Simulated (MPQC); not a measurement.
# CH2Cl (SMILES [CH2]Cl) at ROBPBE/6-31G(d,p) (spherical functions)

What is the energy change on altering one bond length of CH2Cl at ROBPBE/6-31G** (spherical functions)? 

Program for the calculation: MPQC 2.3.1.

3 further runs of the same task are left out: 3 set aside as unsound or not needed.

**1. The structure to begin with**

CH2Cl has 4 atoms, charge 0, and is taken as a doublet. As SMILES, `[CH2]Cl`. The coordinates come from a GFN2-xTB relaxation.

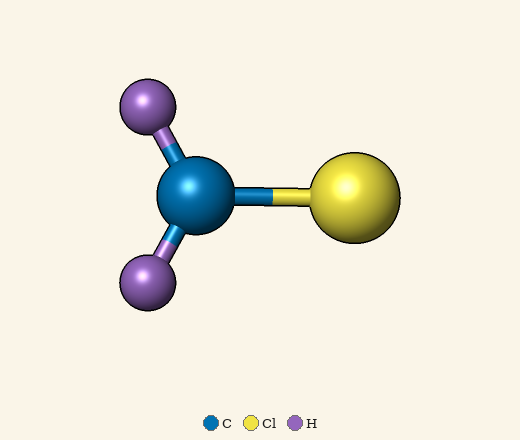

The structure, seen from a chosen angle (carbon blue, chlorine yellow, hydrogen purple).

**2. The energy at ROBPBE/6-31G(d,p) (spherical functions)**

File run.in:

```
molecule<Molecule>: (
  symmetry = c1
  unit = angstrom
  { atoms geometry } = {
    C  [ 0.038520 -0.131580 -0.090920 ]
    Cl [ -0.352330 1.207200 0.838040 ]
    H  [ -0.559980 -1.012510 0.008740 ]
    H  [ 0.873790 -0.063110 -0.755860 ]
  }
)
basis<GaussianBasisSet>: (
  name = "6-31G**"
  molecule = $:molecule
  puream = yes
)
mpqc: (
  checkpoint = no
  savestate = no
  restart = no
  do_energy = yes
  do_gradient = no
  optimize = no
  mole<HSOSKS>: (
    molecule = $:molecule
    basis = $:basis
    total_charge = 0
    multiplicity = 2
    memory = 1000000000
    print_evals = yes
    print_npa = yes
    maxiter = 100
    functional<SumDenFunctional>: (
      a0 = 0
      coefs = [ 1 1 1 ]
      funcs: [ <SlaterXFunctional>: () <Becke88XFunctional>: () <PBECFunctional>: () ]
    )
    integrator<RadialAngularIntegrator>: ( grid = fine )
    guess_wavefunction<HSOSHF>: (
      molecule = $:molecule
      total_charge = 0
      multiplicity = 2
      memory = 1000000000
      value_accuracy = 1e-3
      basis<GaussianBasisSet>: (
        name = "STO-2G"
        molecule = $:molecule
      )
    )
  )
)
```

Started as:

```sh
$ mpqc run.in > run.out
```

Log:

```text
MPQC: Massively Parallel Quantum Chemistry
                                   Version 2.3.1

  Using IntegralV3 by default for molecular integrals evaluation

      HSOSSCF::init: total charge = 0

      docc = [ 12 ]
      socc = [ 1 ]

  HSOSSCF::init: total charge = 0

  docc = [ 12 ]
  socc = [ 1 ]

  Molecular formula CH2Cl

  MPQC options:
    matrixkit     = <ReplSCMatrixKit>
    restart       = no
    checkpoint    = no
    savestate     = no
    do_energy     = yes
    do_gradient   = no
    optimize      = no
    write_pdb     = no
    print_mole    = yes
    print_timings = yes

  SCF::compute: energy accuracy = 1.0000000e-06

  nuclear repulsion energy =   45.9919752851

  Projecting guess wavefunction into the present basis set

      SCF::compute: energy accuracy = 1.0000000e-03

      nuclear repulsion energy =   45.9919752851

      Starting from core Hamiltonian guess

      Using symmetric orthogonalization.
      n(basis):            16
      Maximum orthogonalization residual = 2.00925
      Minimum orthogonalization residual = 0.251288
      Beginning iterations.  Basis is STO-2G.
      iter     1 energy = -479.3650216227 delta = 5.90383e-01
      iter     2 energy = -479.5917397862 delta = 7.13445e-02
      iter     3 energy = -479.6169503228 delta = 2.94411e-02
      iter     4 energy = -479.6204229798 delta = 1.19097e-02
      iter     5 energy = -479.6206555476 delta = 3.57489e-03

      HOMO is    13   A =  -0.008677
      LUMO is    14   A =   0.492607

      total scf energy = -479.6206555476

      Projecting the guess density.

        The number of electrons in the guess density = 25
        Using symmetric orthogonalization.
        n(basis):            42
        Maximum orthogonalization residual = 3.96977
        Minimum orthogonalization residual = 0.0197275
        The number of electrons in the projected density = 24.8499

  Beginning iterations.  Basis is 6-31G**.
  Integrated electron density error = -0.000165430082
  iter     1 energy = -499.0991387650 delta = 2.10360e-01
  Integrated electron density error = -0.000016659550
  iter     2 energy = -499.3283577122 delta = 3.81673e-02
  Integrated electron density error = -0.000009053177
  iter     3 energy = -499.3366179925 delta = 1.68791e-02
  Integrated electron density error = -0.000013445169
  iter     4 energy = -499.3500165577 delta = 6.12932e-03
  Integrated electron density error = -0.000005219067
  iter     5 energy = -499.3502534896 delta = 1.07862e-03
  Integrated electron density error = -0.000005232286
  iter     6 energy = -499.3502994823 delta = 3.46119e-04
  Integrated electron density error = -0.000005239362
  iter     7 energy = -499.3503048037 delta = 1.15185e-04
  Integrated electron density error = -0.000000259042
  iter     8 energy = -499.3503103103 delta = 2.35632e-05
  Integrated electron density error = -0.000000259005
  iter     9 energy = -499.3503103223 delta = 7.17855e-06
  Integrated electron density error = -0.000000258994
  iter    10 energy = -499.3503103235 delta = 2.84297e-06

  A
        1 -100.70781    2.00000
        2   -9.94946    2.00000
        3   -9.19182    2.00000
        4   -7.01925    2.00000
        5   -7.00956    2.00000
        6   -7.00760    2.00000
        7   -0.80566    2.00000
        8   -0.58006    2.00000
        9   -0.41850    2.00000
       10   -0.39935    2.00000
       11   -0.32110    2.00000
       12   -0.27143    2.00000
       13   -0.13280    1.00000
       14    0.02829    0.00000
       15    0.11786    0.00000
       16    0.14182    0.00000
       17    0.34354    0.00000
       18    0.39300    0.00000
       19    0.42037    0.00000
       20    0.42218    0.00000
       21    0.49492    0.00000
       22    0.51472    0.00000
       23    0.53546    0.00000
       24    0.76479    0.00000
       25    0.78082    0.00000
       26    0.79061    0.00000
       27    0.79297    0.00000
       28    0.81264    0.00000
       29    0.91577    0.00000
       30    1.01104    0.00000
       31    1.03648    0.00000
       32    1.35372    0.00000
       33    1.64798    0.00000
       34    1.84414    0.00000
       35    1.86754    0.00000
       36    2.04995    0.00000
       37    2.29605    0.00000
       38    2.31139    0.00000
       39    2.49635    0.00000
       40    2.65529    0.00000
       41    3.27858    0.00000
       42    3.30442    0.00000

  HOMO is    13   A =  -0.132800
  LUMO is    14   A =   0.028288

  total scf energy = -499.3503103235
Value of the MolecularEnergy: -499.3503103235

  Restricted Open Shell Kohn-Sham (HSOSKS) Parameters:
    Function Parameters:
      value_accuracy    = 8.468929e-07 (1.000000e-06) (computed)
      gradient_accuracy = 0.000000e+00 (1.000000e-06)
      hessian_accuracy  = 0.000000e+00 (1.000000e-04)

    Molecule:
      Molecular formula: CH2Cl
      molecule<Molecule>: (
        symmetry = c1
        unit = "angstrom"
        {  n atoms                        geometry                     }={
           1     C [    0.0385200000    -0.1315800000    -0.0909200000]
           2    Cl [   -0.3523300000     1.2072000000     0.8380400000]
           3     H [   -0.5599800000    -1.0125100000     0.0087400000]
           4     H [    0.8737900000    -0.0631100000    -0.7558600000]
        }
      )
      Atomic Masses:
         12.00000   34.96885    1.00783    1.00783

    Electronic basis:
      GaussianBasisSet:
        nbasis = 42
        nshell = 15
        nprim  = 38
        name = "6-31G**"
    Natural Population Analysis:
       n   atom    charge     ne(S)     ne(P)     ne(D)
        1    C   -0.474687  3.179066  3.290096  0.005525
        2   Cl    0.044386  5.831874  11.108960  0.014780
        3    H    0.215142  0.784207  0.000651
        4    H    0.215159  0.784190  0.000651

    SCF Parameters:
      maxiter = 100
      density_reset_frequency = 10
      level_shift = 0.250000

    HSOSSCF Parameters:
      charge = 0
      ndocc = 12
      nsocc = 1
      docc = [ 12 ]
      socc = [ 1 ]

    Functional:
      Sum of Functionals:
        +0.0000000000000000 Hartree-Fock Exchange
        +1.0000000000000000
          Object of type SlaterXFunctional
        +1.0000000000000000
          Object of type Becke88XFunctional
        +1.0000000000000000
          Object of type PBECFunctional
    Integrator:
      RadialAngularIntegrator:
        Pruned fine grid employed
                          CPU Wall
mpqc:                    4.87 4.88
  NAO:                   0.00 0.00
  calc:                  4.85 4.86
    vector:              4.85 4.86
      density:           0.00 0.00
      evals:             0.01 0.01
      extrap:            0.01 0.01
      fock:              4.78 4.79
        integrate:       4.38 4.39
      vector:            0.01 0.01
        density:         0.00 0.00
        evals:           0.00 0.00
        extrap:          0.00 0.00
        fock:            0.00 0.01
  input:                 0.02 0.02
```

Wall time 5.4 s (1 thread of Intel Xeon at 2.50GHz (Skylake/Cascade Lake), shared host); peak memory 0.069 GiB.

**3. The distorted shape at the same level**

File input.in:

```
molecule<Molecule>: (
    symmetry = c1
    unit = angstrom
    { atoms geometry } = {
        C  [ 0.068421 -0.087569 -0.095899 ]
        Cl [ -0.322429 1.251211 0.833061 ]
        H  [ -0.559980 -1.012510 0.008740 ]
        H  [ 0.903691 -0.019099 -0.760839 ]
    }
)
basis<GaussianBasisSet>: (
    name = "6-31G**"
    molecule = $:molecule
    puream = yes
)
mpqc: (
    checkpoint = no
    savestate = no
    restart = no
    do_energy = yes
    do_gradient = no
    optimize = no
    mole<HSOSKS>: (
        molecule = $:molecule
        basis = $:basis
        total_charge = 0
        multiplicity = 2
        memory = 1000000000
        print_evals = yes
        print_npa = yes
        maxiter = 100
        functional<SumDenFunctional>: (
            a0 = 0
            coefs = [ 1 1 1 ]
            funcs: [ <SlaterXFunctional>: () <Becke88XFunctional>: () <PBECFunctional>: () ]
        )
        integrator<RadialAngularIntegrator>: ( grid = fine )
        guess_wavefunction<HSOSHF>: (
            molecule = $:molecule
            total_charge = 0
            multiplicity = 2
            memory = 1000000000
            value_accuracy = 1e-3
            basis<GaussianBasisSet>: (
                name = "STO-2G"
                molecule = $:molecule
            )
        )
    )
)
```

Started as:

```sh
$ mpqc input.in > input.out
```

Log:

```text
MPQC: Massively Parallel Quantum Chemistry
                                   Version 2.3.1

  Using IntegralV3 by default for molecular integrals evaluation

      HSOSSCF::init: total charge = 0

      docc = [ 12 ]
      socc = [ 1 ]

  HSOSSCF::init: total charge = 0

  docc = [ 12 ]
  socc = [ 1 ]

  Molecular formula CH2Cl

  MPQC options:
    matrixkit     = <ReplSCMatrixKit>
    restart       = no
    checkpoint    = no
    savestate     = no
    do_energy     = yes
    do_gradient   = no
    optimize      = no
    write_pdb     = no
    print_mole    = yes
    print_timings = yes

  SCF::compute: energy accuracy = 1.0000000e-06

  nuclear repulsion energy =   45.7779774499

  Projecting guess wavefunction into the present basis set

      SCF::compute: energy accuracy = 1.0000000e-03

      nuclear repulsion energy =   45.7779774499

      Starting from core Hamiltonian guess

      Using symmetric orthogonalization.
      n(basis):            16
      Maximum orthogonalization residual = 1.98431
      Minimum orthogonalization residual = 0.261753
      Beginning iterations.  Basis is STO-2G.
      iter     1 energy = -479.3568836331 delta = 5.90677e-01
      iter     2 energy = -479.5902482635 delta = 7.21111e-02
      iter     3 energy = -479.6161146038 delta = 2.97293e-02
      iter     4 energy = -479.6196780236 delta = 1.19793e-02
      iter     5 energy = -479.6199220802 delta = 3.64098e-03

      HOMO is    13   A =  -0.005903
      LUMO is    14   A =   0.487910

      total scf energy = -479.6199220802

      Projecting the guess density.

        The number of electrons in the guess density = 25
        Using symmetric orthogonalization.
        n(basis):            42
        Maximum orthogonalization residual = 3.92207
        Minimum orthogonalization residual = 0.0198737
        The number of electrons in the projected density = 24.8499

  Beginning iterations.  Basis is 6-31G**.
  Integrated electron density error = -0.000119860657
  iter     1 energy = -499.0988629030 delta = 2.10383e-01
  Integrated electron density error = -0.000012234438
  iter     2 energy = -499.3284505330 delta = 3.80916e-02
  Integrated electron density error = -0.000005266065
  iter     3 energy = -499.3366655661 delta = 1.66903e-02
  Integrated electron density error = -0.000009517643
  iter     4 energy = -499.3494315165 delta = 6.07533e-03
  Integrated electron density error = -0.000005538451
  iter     5 energy = -499.3497109322 delta = 1.07595e-03
  Integrated electron density error = -0.000005555797
  iter     6 energy = -499.3497594062 delta = 3.55893e-04
  Integrated electron density error = -0.000005563005
  iter     7 energy = -499.3497646853 delta = 1.16412e-04
  Integrated electron density error = -0.000000151072
  iter     8 energy = -499.3497700412 delta = 2.32837e-05
  Integrated electron density error = -0.000000151039
  iter     9 energy = -499.3497700519 delta = 6.98126e-06
  Integrated electron density error = -0.000000151031
  iter    10 energy = -499.3497700529 delta = 2.68431e-06

  A
        1 -100.70819    2.00000
        2   -9.95412    2.00000
        3   -9.19218    2.00000
        4   -7.01962    2.00000
        5   -7.00989    2.00000
        6   -7.00797    2.00000
        7   -0.80551    2.00000
        8   -0.57557    2.00000
        9   -0.41406    2.00000
       10   -0.39765    2.00000
       11   -0.32121    2.00000
       12   -0.27098    2.00000
       13   -0.13241    1.00000
       14    0.02590    0.00000
       15    0.10815    0.00000
       16    0.13636    0.00000
       17    0.34231    0.00000
       18    0.39284    0.00000
       19    0.42027    0.00000
       20    0.42147    0.00000
       21    0.49628    0.00000
       22    0.52277    0.00000
       23    0.53481    0.00000
       24    0.76453    0.00000
       25    0.76859    0.00000
       26    0.79035    0.00000
       27    0.79190    0.00000
       28    0.80153    0.00000
       29    0.90880    0.00000
       30    1.00967    0.00000
       31    1.03621    0.00000
       32    1.35746    0.00000
       33    1.65020    0.00000
       34    1.80138    0.00000
       35    1.86554    0.00000
       36    2.04955    0.00000
       37    2.27177    0.00000
       38    2.27994    0.00000
       39    2.46692    0.00000
       40    2.60525    0.00000
       41    3.18225    0.00000
       42    3.28554    0.00000

  HOMO is    13   A =  -0.132415
  LUMO is    14   A =   0.025903

  total scf energy = -499.3497700529
Value of the MolecularEnergy: -499.3497700529

  Restricted Open Shell Kohn-Sham (HSOSKS) Parameters:
    Function Parameters:
      value_accuracy    = 8.456868e-07 (1.000000e-06) (computed)
      gradient_accuracy = 0.000000e+00 (1.000000e-06)
      hessian_accuracy  = 0.000000e+00 (1.000000e-04)

    Molecule:
      Molecular formula: CH2Cl
      molecule<Molecule>: (
        symmetry = c1
        unit = "angstrom"
        {  n atoms                        geometry                     }={
           1     C [    0.0684210000    -0.0875690000    -0.0958990000]
           2    Cl [   -0.3224290000     1.2512110000     0.8330610000]
           3     H [   -0.5599800000    -1.0125100000     0.0087400000]
           4     H [    0.9036910000    -0.0190990000    -0.7608390000]
        }
      )
      Atomic Masses:
         12.00000   34.96885    1.00783    1.00783

    Electronic basis:
      GaussianBasisSet:
        nbasis = 42
        nshell = 15
        nprim  = 38
        name = "6-31G**"
    Natural Population Analysis:
       n   atom    charge     ne(S)     ne(P)     ne(D)
        1    C   -0.488468  3.193398  3.289476  0.005593
        2   Cl    0.047722  5.830502  11.106918  0.014858
        3    H    0.223509  0.775906  0.000585
        4    H    0.217237  0.782089  0.000674

    SCF Parameters:
      maxiter = 100
      density_reset_frequency = 10
      level_shift = 0.250000

    HSOSSCF Parameters:
      charge = 0
      ndocc = 12
      nsocc = 1
      docc = [ 12 ]
      socc = [ 1 ]

    Functional:
      Sum of Functionals:
        +0.0000000000000000 Hartree-Fock Exchange
        +1.0000000000000000
          Object of type SlaterXFunctional
        +1.0000000000000000
          Object of type Becke88XFunctional
        +1.0000000000000000
          Object of type PBECFunctional
    Integrator:
      RadialAngularIntegrator:
        Pruned fine grid employed
                          CPU Wall
mpqc:                    6.55 6.55
  NAO:                   0.00 0.00
  calc:                  6.52 6.52
    vector:              6.52 6.52
      density:           0.00 0.00
      evals:             0.01 0.01
      extrap:            0.01 0.01
      fock:              6.42 6.42
        integrate:       5.88 5.88
      vector:            0.01 0.01
        density:         0.00 0.00
        evals:           0.00 0.00
        extrap:          0.00 0.00
        fock:            0.01 0.01
  input:                 0.03 0.03
```

Wall time 6.9 s (1 thread of Intel Xeon at 2.50GHz (Skylake/Cascade Lake), shared host); peak memory 0.2 GiB.

**4. Outcome**

Level: ROBPBE/6-31G** (spherical functions).

```
                                                         quantity          value
                                        first shape: total energy  -499.35031 Eh
                                    distorted shape: total energy  -499.34977 Eh
energy change with the C1–H3 bond stretched from 1.070 to 1.123 Å       0.015 eV
```

**Reading.** With the C1–H3 bond stretched from 1.070 to 1.123 Å the energy rises by 0.01 eV (0.3 kcal/mol). The first shape isn't relaxed at this level, so the change isn't measured from a minimum.
